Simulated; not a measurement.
C$_{3}$H$_{9}$FHf (SMILES [CH3][Hf]([CH3])([CH3])[F])

Input file:

```
crystal:
  periodic: [false, false, false]
  atoms:
    - {symbol: C, position_ang: [-1.808848, 1.224629, -0.225318]}
    - {symbol: C, position_ang: [0.993906, 0.110371, 1.659047]}
    - {symbol: C, position_ang: [0.113420, -1.543204, -1.361687]}
    - {symbol: F, position_ang: [1.387461, 1.631159, -1.379562]}
    - {symbol: Hf, position_ang: [0.251223, 0.441104, -0.396763]}
    - {symbol: H, position_ang: [-1.915357, 1.905461, 0.639906]}
    - {symbol: H, position_ang: [-2.146604, 1.778228, -1.119663]}
    - {symbol: H, position_ang: [-2.518422, 0.389191, -0.070592]}
    - {symbol: H, position_ang: [1.418487, 1.017956, 2.124447]}
    - {symbol: H, position_ang: [0.167089, -0.234147, 2.309365]}
    - {symbol: H, position_ang: [1.777848, -0.669324, 1.689857]}
    - {symbol: H, position_ang: [-0.203571, -2.302661, -0.621502]}
    - {symbol: H, position_ang: [1.069977, -1.888148, -1.793691]}
    - {symbol: H, position_ang: [-0.634478, -1.551757, -2.176481]}
basis:
  gaussian: {orbitals: def2-SVPD}
hamiltonian: {xc: pbe0}
output: {forces: true, orbitals: {seedname: orbitals}}
```

Run with:

```sh
dft run input.yaml --threads 2 --pin off --max-ram 6090MiB --events-out events.jsonl --progress --plain --runs-dir runs
```

Geometry: PBE0-D4/def2-SVP; core potentials replace the inner electrons of Hf.

The calculation used isolated molecule in a Gaussian basis; Kohn-Sham density functional theory, functional PBE0.

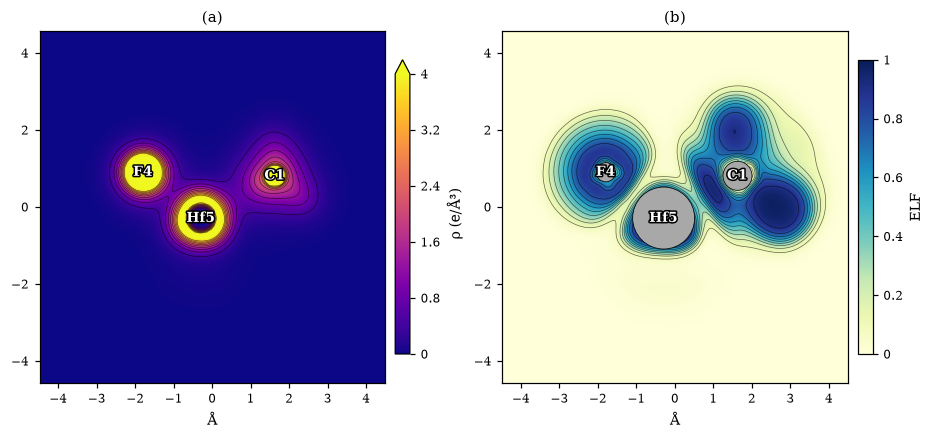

Figure 1. (a) electron density; (b) ELF on the plane of atoms C1, Hf5 and F4. Grey discs cover the atomic cores in the ELF map.

What does the map show?

The plane passes through C, F and Hf nuclei. Hf–F (1.92 Å): the density is about 0.84 e/Å³ at the midpoint; the ELF peaks at about 0.85 in the valence shell of F, 0.5 Å from its nucleus, and drops to about 0.15 between the two atoms. C–Hf (2.21 Å): the density is about 0.7 e/Å³ at the midpoint; the ELF peaks at about 0.95 in the valence shell of C, 0.7 Å from its nucleus, and is about 0.50 at the midpoint.

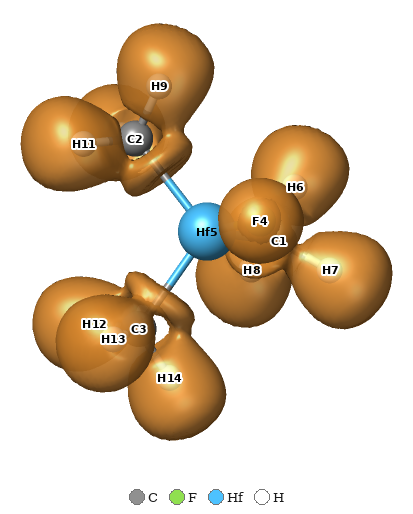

Figure 2. Isosurface of the electron localisation function at 0.75 (orange), seen at a tilt. Core shells and regions of very low density are left out.

Where are the electrons localised?

At this value the surface marks out one region wrapped around F (its valence shell) and three joined regions spread over several atoms (C, H), in which their bonds and any lone pairs are merged.

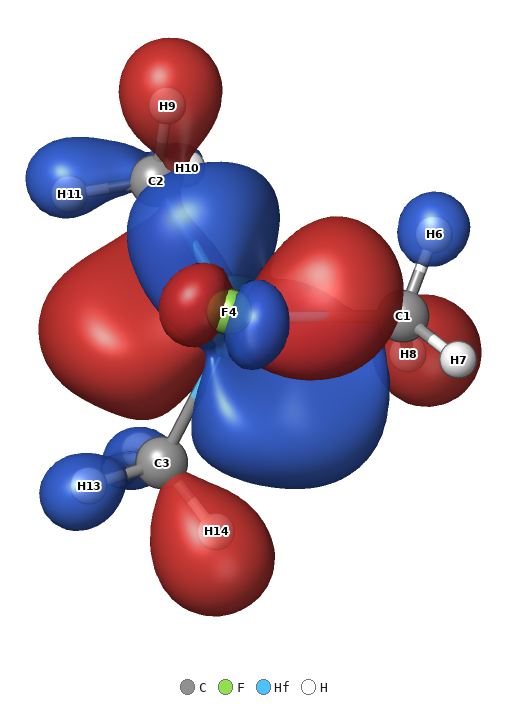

Figure 3. The LUMO at ±0.06 Å⁻³ᐟ² (red and blue are the two phases), seen across its widest extent.

Where does this orbital lie, and at what energy?

It lies mainly on Hf5 (about 70 %). Its energy is −0.67 eV.

Time and hardware: the run behind this (14 atoms in its input) took 8.1 s of wall time on 2 threads of Arm Neoverse V1. The host was shared, and the program was a development build.
